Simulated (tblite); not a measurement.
# Frequency calculation of Si₂H₄ClO

System: Si₂H₄ClO, multiplicity 2, SMILES O[Si]([SiH3])Cl.
Method: GFN2-xTB, U-SCC (tblite 0.8.0).

The geometry was optimised with GFN2-xTB.

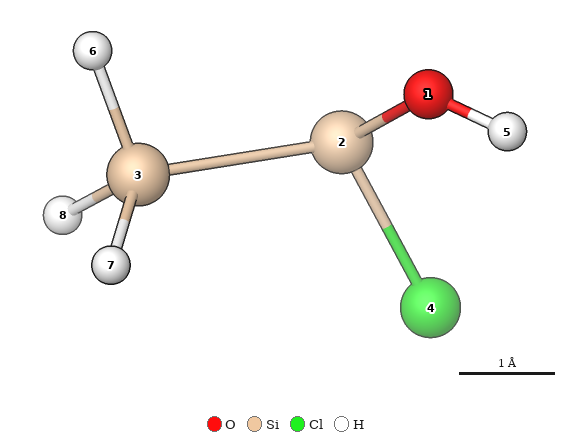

Figure 1. The input geometry (ball-and-stick view, seen at a tilt; atoms are numbered from 1 in the order of the input). Bond lengths as drawn: Cl–Si 2.08 Å, H–O 0.96 Å, H–Si 1.46 to 1.47 Å, O–Si 1.63 Å and Si–Si 2.30 Å.

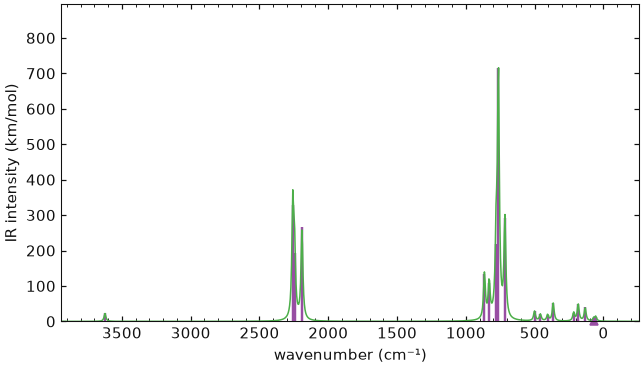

Figure 2. Harmonic infrared spectrum, unscaled: sticks (degenerate modes added up, dark ones marked on the axis) with a Lorentzian envelope of 16 cm⁻¹ full width, scaled to the tallest stick. 18 modes from 56 to 3623 cm⁻¹, none imaginary. The strongest line is at 764 cm⁻¹ (716 km/mol).

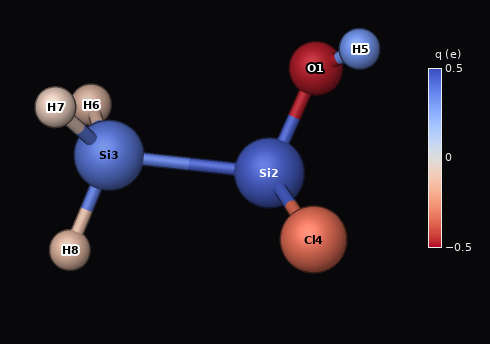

Figure 3. Mulliken charges, as the colour of each atom (ball-and-stick view, seen at a tilt; atoms are numbered from 1 in the order of the input). By element: O −0.48, Si +0.38 to +0.44, Cl −0.35 and H −0.12 to +0.31 e.

The input that produced these results follows, with the program's output.

The input (run.py):
```python
# GFN2-xTB harmonic vibrations
import json
import numpy as np
from tblite.interface import Calculator
from tblite.interface import symbols_to_numbers
from ase.data import atomic_masses

symbols = list(map(str, np.loadtxt("geom.xyz", skiprows=2, usecols=0, dtype=str, ndmin=1)))
numbers = np.array(symbols_to_numbers(symbols))
positions = np.loadtxt("geom.xyz", skiprows=2, usecols=(1, 2, 3), ndmin=2) / 0.529177210903

xtb = Calculator("GFN2-xTB", numbers, positions, charge=0, uhf=1)
xtb.set("verbosity", 0)
xtb.set("accuracy", 0.01)
xtb.add("spin-polarization", 1.0)
wfn = xtb.singlepoint()
h = 0.005  # bohr
n = positions.size
H, D = np.zeros((n, n)), np.zeros((n, 3))
for a in range(n):
    g, d = [], []
    for sign in (1, -1):
        x = positions.ravel().copy()
        x[a] += sign * h
        xtb.update(x.reshape(-1, 3))
        y = xtb.singlepoint()
        g.append(y.get('gradient').ravel())
        d.append(y.get('dipole'))
    H[a], D[a] = (g[0] - g[1]) / (2 * h), (d[0] - d[1]) / (2 * h)
mass = np.repeat(atomic_masses[numbers], 3)
H = (H + H.T) / 2 / np.sqrt(np.outer(mass, mass))
# project out translations and rotations
com = positions - atomic_masses[numbers] @ positions / atomic_masses[numbers].sum()
T = [np.tile(v, len(numbers)) for v in np.eye(3)] + [np.cross(com, v).ravel() for v in np.eye(3)]
U, sv, _ = np.linalg.svd((np.array(T) * np.sqrt(mass)).T)
Q = U[:, (sv > 1e-3 * sv.max()).sum():]
w, V = np.linalg.eigh(Q.T @ H @ Q)
freq = np.sign(w) * np.sqrt(np.abs(w)) * 5140.487
inten = (((Q @ V).T / np.sqrt(mass)) @ D) ** 2
inten = inten.sum(axis=1) * 974.88
print(f"E = {wfn.get('energy'):.8f} Eh, max gradient {np.abs(wfn.get('gradient')).max():.2e} Eh/bohr")
print("mode   frequency/cm^-1   IR/(km/mol)")
for i, (v, s) in enumerate(zip(freq, inten), 1):
    print(f"{i:4d} {v:14.2f} {s:14.3f}")
zpe = freq[freq > 0].sum() / 2 / 219474.63
print(f"imaginary modes: {(freq < -10).sum()}, zero-point energy {zpe:.6f} Eh = {zpe * 27.211386:.4f} eV")
out = {k: np.asarray(wfn.get(k)).tolist() for k in ("energy", "gradient", "charges", "dipole", "orbital-energies", "orbital-occupations")}
out.update(symbols=symbols, positions=(positions * 0.529177210903).tolist(), frequencies=freq.tolist(), intensities=inten.tolist(), zpe=zpe)
json.dump(out, open("results.json", "w"))
```

File geom.xyz:
```
8

O     -0.394340     0.189280    -1.951254
Si    -0.498572    -0.780623    -0.641869
Si    -0.039567     0.493071     1.221032
Cl     0.907353    -2.270029    -0.996270
H      0.131017     0.000725    -2.726279
H     -1.088033     1.511498     1.286501
H      1.240138     1.198461     1.377451
H     -0.165796    -0.399483     2.375089
```

Launched with:
```bash
python run.py
```

The program's output:
```
E = -14.15441040 Eh, max gradient 2.42e-05 Eh/bohr
mode   frequency/cm^-1   IR/(km/mol)
   1          56.27         13.090
   2          70.65          8.450
   3         133.04         39.498
   4         183.67         49.219
   5         216.55         24.705
   6         365.31         52.736
   7         405.71         18.425
   8         458.46         19.709
   9         501.08         28.628
  10         716.20        292.930
  11         763.63        715.855
  12         779.81        217.698
  13         830.61        107.739
  14         864.92        133.574
  15        2191.45        265.029
  16        2245.39        193.770
  17        2258.04        328.576
  18        3623.02         23.355
imaginary modes: 0, zero-point energy 0.037963 Eh = 1.0330 eV
```

Summary:

```tsv
quantity	value
outcome	converged
total energy	−14.154410 hartree
basis functions	35
largest force	0.002 eV/Å
zero-point energy	0.037963 hartree
dipole moment	1.20 D
wavenumbers, lowest and highest	56 and 3623 cm⁻¹
hardware	1 thread of Intel Xeon @ 2.70GHz, 189 GiB of memory available, shared host
wall time	1.1 s
peak memory	0.068 GiB
```
